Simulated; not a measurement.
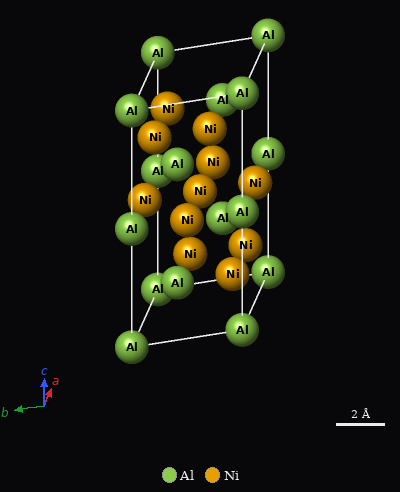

**Figure 1.** The structure (spheres-only view of the cell 3 times as large as that of the calculation, set on its symmetry axes, seen at an oblique angle).

# Al$_{2}$Ni$_{3}$: single-point calculation

Al$_{2}$Ni$_{3}$ (5 atoms in the cell), computed with DFT, PBE, plane waves, PAW, Ueff = 5 eV on Ni d, no spin polarisation.

The structure was made by a generator, so it may or may not be a known phase.

Output
```
Al: projections on atomic orbitals take those of the free atom [Ne] 3s2 3p1, of charge +0.00 (hamiltonian.pseudopotentials.projection_atoms); the dataset's partial waves leave at most 3.3e-8 of an orbital's norm unspanned inside its sphere
Ni: projections on atomic orbitals take those of the free atom [Ne] 3s2 3p6 3d8 4s2, of charge +0.00 (hamiltonian.pseudopotentials.projection_atoms); the dataset's partial waves leave at most 1.6e-6 of an orbital's norm unspanned inside its sphere
Engine: dft, x86_64-unknown-linux-gnu
Pseudopotentials: kind: paw
Pseudopotential: Al, paw, valence charge 3, recommended cutoff 420 eV (normal), Al.paw
Pseudopotential: Ni, paw, valence charge 18, recommended cutoff 420 eV (normal), Ni.paw
Functional definition: PBE
  parameter kappa = 0.804
  parameter beta = 0.06672455060314922
  exchange = pbe_x(kappa = kappa, mu = beta*pi^2/3)
  correlation = pbe_c(beta = beta)
Crystal: 5 atoms, lattice volume = 79.572 Å³
Basis set: ecut = 420 eV, 1531 PW (Γ), exchange–correlation on 72×72×72 points (8 copies of the dense FFT grid, shifted against one another)
Bands: 36, of which v1, the nominal top of the filled ones, is band 30 counted from 1 (29 counted from 0)
Symmetry: 12 space group operations
Space group: R-3m (ITA 166), of the structure as read, at distance tolerance 4.3e-5 Å
k-points: 189 of 1728
Non-local potential: Al, projectors of the file, l = 0: 2, l = 1: 2, l = 2: 1
Non-local potential: Ni, projectors of the file, l = 0: 3, l = 1: 2, l = 2: 3, l = 3: 1
PAW form: soft (Blöchl's): semilocal exchange-correlation on the pseudo side does not see the compensation charge
PAW one-centre angular grid: Al, 110 points (default); XC on 64 Gauss nodes
PAW one-centre angular grid: Ni, 590 points (default); XC on 64 Gauss nodes
Initial density: superposition of atomic densities (chi_scale 0.1, normalization cell, long waves of neutral atoms under a Hubbard term (reshape's long-wave potential 0.00 eV rms, cloud 2.45 Å wide))
Initial wavefunctions: pseudopotential atomic-orbital guess
Functional: x = pbe(κ = 0.804, μ = 0.2195149727645171), c = pbe(β = 0.06672455060314922)
SCF iter   1: F=—  HF=-18597.672311 eV  |F-HF|=—  |Δ(HF+E_count)|=         —  Δρ=1.55e-1  dr2=1.95e1  ethr=3.10e-3  ⟨swp⟩=6.0  Hψ=27683  notcnv=0  defer=1
preconditioner: auto → Kerker (q_TF=auto, 2.603 Å⁻¹)  [metal: Δε(μ)=0.009 eV  Ē_g=6.458 eV  σ=0.100 eV  W_gap=0.05  n_scr=20 (ndim 8)  ℏωp=25.0 eV  f_vac=0.000  D(μ)=1.72/eV (n_scr^D=14)]
SCF iter   2: F=—  HF=-18597.539651 eV  |F-HF|=—  |Δ(HF+E_count)|=   1.33e-1  Δρ=1.88e-1  dr2=1.45e1  ethr=3.10e-3  ⟨swp⟩=3.4  Hψ=16595  notcnv=0  defer=257
SCF iter   3: F=—  HF=-18595.434827 eV  |F-HF|=—  |Δ(HF+E_count)|=    2.10e0  Δρ=4.52e-2  dr2=3.06e0  ethr=3.10e-3  ⟨swp⟩=3.0  Hψ=15018  notcnv=0  defer=226
SCF iter   4: F=—  HF=-18594.745222 eV  |F-HF|=—  |Δ(HF+E_count)|=   6.90e-1  Δρ=2.77e-2  dr2=3.93e-1  ethr=3.10e-3  ⟨swp⟩=2.1  Hψ=10429  notcnv=0  defer=235
SCF iter   5: F=—  HF=-18594.712076 eV  |F-HF|=—  |Δ(HF+E_count)|=   3.31e-2  Δρ=7.78e-3  dr2=6.79e-2  ethr=6.54e-4  ⟨swp⟩=2.6  Hψ=9720  notcnv=0  defer=238
SCF iter   6: F=—  HF=-18594.695108 eV  |F-HF|=—  |Δ(HF+E_count)|=   1.70e-2  Δρ=6.16e-3  dr2=3.15e-2  ethr=1.13e-4  ⟨swp⟩=2.0  Hψ=10849  notcnv=0  defer=238
SCF iter   7: F=—  HF=-18594.692964 eV  |F-HF|=—  |Δ(HF+E_count)|=   2.14e-3  Δρ=1.08e-3  dr2=9.56e-4  ethr=5.26e-5  ⟨swp⟩=1.9  Hψ=9127  notcnv=0  defer=235
SCF iter   8: F=—  HF=-18594.693102 eV  |F-HF|=—  |Δ(HF+E_count)|=   1.38e-4  Δρ=7.54e-4  dr2=3.54e-4  ethr=1.59e-6  ⟨swp⟩=2.1  Hψ=9960  notcnv=0  defer=229
SCF iter   9: F=—  HF=-18594.693076 eV  |F-HF|=—  |Δ(HF+E_count)|=   2.67e-5  Δρ=8.07e-5  dr2=3.13e-6  ethr=5.89e-7  ⟨swp⟩=2.3  Hψ=9311  notcnv=0  defer=229
SCF iter  10: F=—  HF=-18594.693074 eV  |F-HF|=—  |Δ(HF+E_count)|=   1.88e-6  Δρ=2.71e-5  dr2=2.58e-7  ethr=5.21e-9  ⟨swp⟩=2.0  Hψ=11760  notcnv=0  defer=229
SCF iter  11: F=-18594.693074 eV  HF=-18594.693074 eV  |F-HF|=3.58e-9  |Δ(HF+E_count)|=   1.43e-7  Δρ=6.14e-6  dr2=1.46e-8  ethr=1.67e-10  ⟨swp⟩=10.5  Hψ=31324  notcnv=0
SCF 1 converged in 11 iterations: F = -18594.693074 eV  dr2 = 1.46e-8
  greatest PAW one-centre occupation: 1.001 electrons in one spin orbital (limit 2), on the Ni atom at site 3 (counted from 0), in its partial waves of l = 1
```

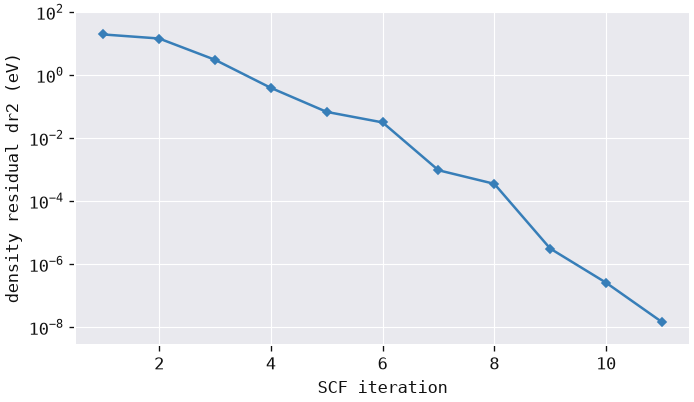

**Figure 2.** Convergence of the self-consistent field: density residual dr2 against the SCF iteration. The residual falls at every step.

```
SCF converged after 11 iterations
Free energy (F): -18594.693074 eV
Harris-Foulkes:  -18594.693074 eV  (|F-HF|=3.58e-9)
Internal energy: -18594.679591 eV  (E = F + TS)
E sigma→0 (E₀):  -18594.686332 eV
Entropy (-TS):   -0.013483 eV (-2.697 meV/atom)
Fermi energy:    9.426936 eV
--- Per-component energies (eV) ---
  E_band       = -1266.843223
  E_kinetic    = 898.200765
  E_local      = -15492.379892  (includes V_loc(G=0)·N_el)
  E_nonlocal   = 1929.528962
  E_hartree    = 6687.711602
  E_xc         = -333.427327
  E_vxc        = -385.177776  (∫ρ·V_xc dr)
  E_hubbard    = -0.226701  (on-site DFT+U / exact-exchange correction)
  E_vhub       = -0.453422  (the Hubbard potential's part of the band-sum identity)
  E_paw        = -5828.419859  (= ΣΔE_a)
  E_vpaw       = -1591.975747  (= ΣTr[D̂ρ^β])
  E_aug_tail   = 0.001648  (compensation charges beyond the density's cutoff)
  E_ewald      = -6455.668788
  E_smearing   = -0.013483  (= −TS)
  E_closure    = -0.000000  (closes the sum)
  Σ components = -18594.693074   (vs F -18594.693074, Δ=0.00e0)
DFT+U double counting: amf (around mean field; hamiltonian.hubbard.double_counting)
--- Forces (eV/Å), atoms counted from 1 ---
  atom   1  Al    -0.00000000     0.00000000    -0.00000000
  atom   2  Al     0.00000000    -0.00000000     0.00000000
  atom   3  Ni     0.00000000     0.00000000     0.00000000
  atom   4  Ni     0.00000000     0.00000000     0.00000000
  atom   5  Ni     0.00000000     0.00000000    -0.00000000
  max |Σ_I F_I| component: 7.68e-29 eV/Å
--- Stress (GPa, compression-positive) ---
        0.445075      -0.000000       0.000000
       -0.000000       0.445075       0.000000
        0.000000       0.000000       0.141890
  P = ⅓ Tr σ = 0.3440 GPa (3.440 kbar)
--- Band table (eV; the first three rows and the last of 189) ---
  k-point 0: bands = ["-93.3301", "-93.3067", "-93.3067", "-53.9743", "-53.9397", "-53.9397", "-53.8493", "-53.8146", "-53.8146", "-53.4122", "-53.3595", "-53.3595", "0.7827", "4.9008", "6.2048", "6.8361", "6.8361", "6.9764", "7.2292", "7.2292", "8.2505", "8.2505", "8.5597", "8.5597", "8.7052", "8.7643", "8.9142", "8.9142", "9.0198", "9.0198", "10.1600", "11.9490", "12.7247", "12.8947", "12.8947", "14.3195"]
  k-point 1: bands = ["-93.3297", "-93.3070", "-93.3067", "-53.9721", "-53.9393", "-53.9380", "-53.8503", "-53.8170", "-53.8151", "-53.4115", "-53.3605", "-53.3596", "0.8477", "4.9056", "6.2282", "6.8027", "6.8480", "6.9891", "7.2099", "7.2400", "8.1092", "8.2398", "8.3605", "8.4924", "8.6099", "8.6742", "8.8770", "9.0206", "9.0887", "9.1039", "10.2273", "11.7765", "12.7798", "12.7937", "12.9283", "14.0168"]
  k-point 2: bands = ["-93.3287", "-93.3081", "-93.3067", "-53.9661", "-53.9376", "-53.9332", "-53.8538", "-53.8241", "-53.8164", "-53.4095", "-53.3632", "-53.3597", "1.0413", "4.8969", "6.2947", "6.6595", "6.8797", "7.0149", "7.1647", "7.2718", "7.7720", "8.0117", "8.1923", "8.3742", "8.4655", "8.6113", "8.8510", "8.8954", "9.1230", "9.3428", "10.4183", "11.5200", "12.5100", "12.5494", "13.3269", "13.8277"]
  k-point 188: bands = ["-93.3300", "-93.3067", "-93.3067", "-53.9746", "-53.9397", "-53.9397", "-53.8492", "-53.8147", "-53.8147", "-53.4124", "-53.3595", "-53.3595", "2.2785", "4.1096", "5.2146", "6.5317", "6.5317", "6.6456", "7.2268", "7.2268", "7.8897", "8.1132", "8.1132", "8.4579", "8.4579", "8.6743", "8.8940", "8.8940", "9.1393", "9.1393", "9.6001", "10.1598", "12.5726", "12.5726", "12.9589", "15.8935"]
Occupation matrices written to [file]
```

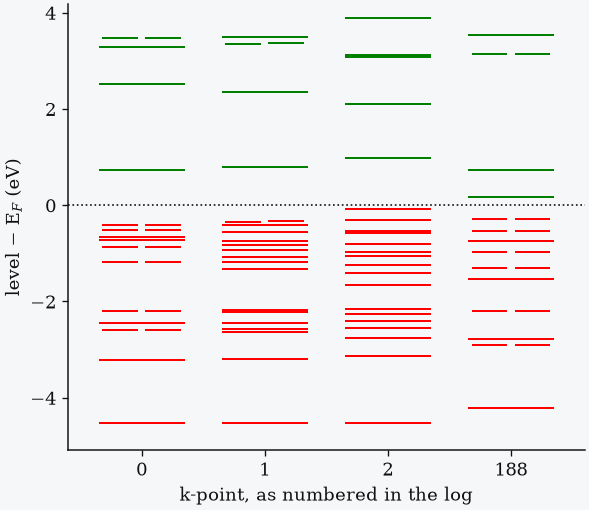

**Figure 3.** Kohn–Sham levels near the Fermi level (dotted) at the few k-points that the log prints; levels within 0.02 eV of each other stand side by side. The system is metallic on the full mesh.

This output came from the following input.

The input
```yaml
crystal:
  lattice:
    - [2.4338015599, 1.4051559857, 3.8779087631]
    - [-2.4338015599, 1.4051559857, 3.8779087631]
    - [0.0, -2.8103119715, 3.8779087631]
  atoms:
    - { symbol: Al, position: [0.0, 0.0, 0.0] }
    - { symbol: Al, position: [0.5, 0.5, 0.5] }
    - { symbol: Ni, position: [0.0, 0.0, 0.5] }
    - { symbol: Ni, position: [0.5, 0.0, 0.0] }
    - { symbol: Ni, position: [0.0, 0.5, 0.0] }
basis:
  ecutwfc: 420
kpoints:
  mp_grid: { grid: [12, 12, 12] }
hamiltonian:
  xc: pbe
  hubbard: { sites: [{ species: Ni, l: d, u_eff: 5.0 }], double_counting: amf }
scf:
  occupations: { method: gaussian, width: 0.1 }
output:
  forces: true
  eigenvalues: true
  stress: true
```

Launch command:
```bash
dft run input.yaml --threads 4 --pin off --max-ram 8192MiB --backend cpu --events-out ev --progress --plain --runs-dir out
```

Key numbers

| quantity | value |
| --- | --- |
| outcome | converged |
| space group (tolerance 0.01 Å) | R-3m (166) |
| electrons treated | 60 |
| free energy | −18594.6931 eV |
| Fermi energy | 9.427 eV |
| gap on the k-point mesh | none (metallic) |
| pressure | 0.34 GPa |
| largest force (length of the vector) | under 0.001 eV/Å |
| hardware | 4 threads of Intel Xeon @ 2.90GHz (Ice Lake), 32 GiB of memory available, shared host |
| wall time | 11 s (CPU time 43 s) |
| peak memory | 1.1 GiB |

Notes

Settings chosen away from the usual ones: hamiltonian.hubbard set to {"sites": [{"species": "Ni", "l": "d", "u_eff": 5.0}], "double_counting": "amf"}. The run has no spin polarisation, so a magnetic state may lie lower.
